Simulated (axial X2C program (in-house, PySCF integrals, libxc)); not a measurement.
## Relativistic diatomic calculation for AtLi⁺

- system: AtLi⁺, single determinant with Ω = 3/2.
- method: PBE0, two-component X2C with atomic mean-field Coulomb and Gaunt terms, At dyall-cv3z, Li dyall-cv3z (cores contracted) (axial X2C program (in-house, PySCF integrals, libxc))

### The program's output
```
two-component X2C + atomic mean field  PBE0
basis functions 189  fitting functions 1005  grid points 5085
iter        total energy     max residual
   1     -22891.987642845     5.77e+00
   2     -22892.012190491     3.31e-03
   3     -22892.012194963     1.63e-03
   4     -22892.012196147     2.52e-04
   5     -22892.012196323     6.51e-05
   6     -22892.012196334     2.67e-05
   7     -22892.012196335     6.56e-06
converged
one-electron -31294.33602398  Coulomb 8800.26670288  exact exchange -104.11118117  xc functional -318.69506049  nuclear repulsion 47.83416830  atomic mean-field constant -22.97080187
```

### The points of the curve

```
R (Å)    E (hartree)  dipole (D; origin at the first atom, positive when the second is positive)  highest filled (eV)  lowest empty (eV)
2.454  −22892.004877                                                                        8.27               −12.56              −9.84
2.567  −22892.009210                                                                        8.76               −12.42              −9.69
2.652  −22892.011055                                                                        9.15               −12.30              −9.59
2.736  −22892.011963                                                                        9.54               −12.19              −9.49
2.821  −22892.012196                                                                        9.95               −12.08              −9.39
2.920  −22892.011820                                                                       10.45               −11.95              −9.28
3.018  −22892.010931                                                                       10.95               −11.81              −9.17
3.145  −22892.009331                                                                       11.62               −11.65              −9.03
3.301  −22892.006936                                                                       12.46               −11.45              −8.87
3.526  −22892.003197                                                                       13.73               −11.17              −8.64
```

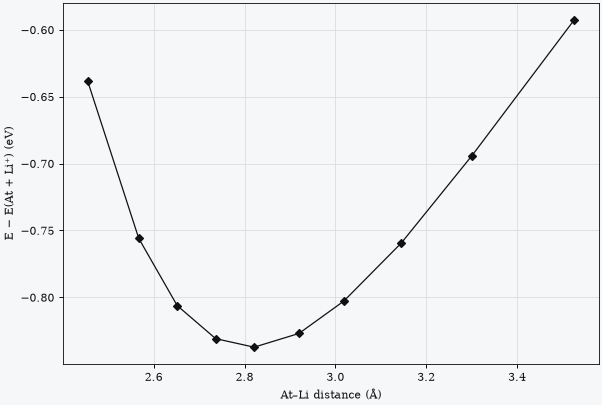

*Energy at 10 bond lengths, for one set of occupations held fixed; the line joins the points.*

A polynomial of degree 6 through 9 points gives rₑ = 2.811 Å, ωₑ = 284.8 cm⁻¹, ωₑxₑ = 3.1 cm⁻¹ and Bₑ = 0.3141 cm⁻¹. The minimum lies 0.84 eV below At + Li⁺, each computed as one determinant at the same level.

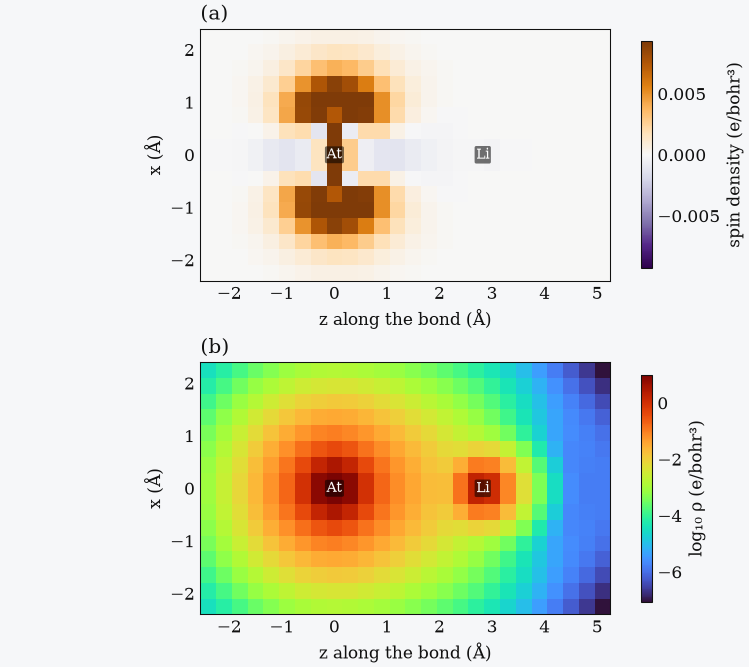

*(a) spin density; (b) electron density on a logarithmic scale, in a plane that holds the axis, at 2.82 Å, on points 0.3 Å apart (one half computed, the other mirrored); the structure near the nuclei is finer than these points.*

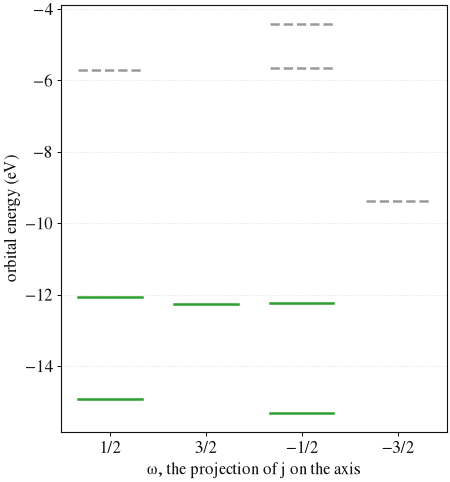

*Orbital energies near the frontier at 2.82 Å, filled (solid) and empty (dashed).*

The highest filled spinor (1/2; 87 % At p, 6 % Li p) lies at −12.08 eV, the lowest empty one (−3/2; 93 % At p, 4 % Li p) at −9.39 eV.

### The input
```
{"zs": [85, 3], "q": 1, "bas": ["dyall-cv3z", "dyall-cv3z"], "levels": ["PBE0", "HF", "B97-3"], "cc": true, "r0": 2.8, "thr": -1.0, "nmax": 90, "npts": 10, "nst": 2, "ntry": 6}
```

The line is the task of a batch: nuclear charges, charge, bases, the levels to run, a first guess of the distance and further settings. This report covers PBE0 with spin-orbit coupling. The log is that of the reference distance 2.821 Å.

Launched within a batch (the task file carries these settings):
```bash
python <driver script> task.json out
```

### Results in brief

```
                 quantity                                                                 value
                  outcome                                                             converged
           bond length rₑ                                                               2.811 Å
                       ωₑ                                                            284.8 cm⁻¹
    energy at the minimum                                                  −22892.01220 hartree
depth below the fragments                                                               0.84 eV
                 hardware  1 thread of Arm Neoverse V1, 24 GiB of memory available, shared host
                wall time                                                                 8.4 s
              peak memory                                                              0.41 GiB
```
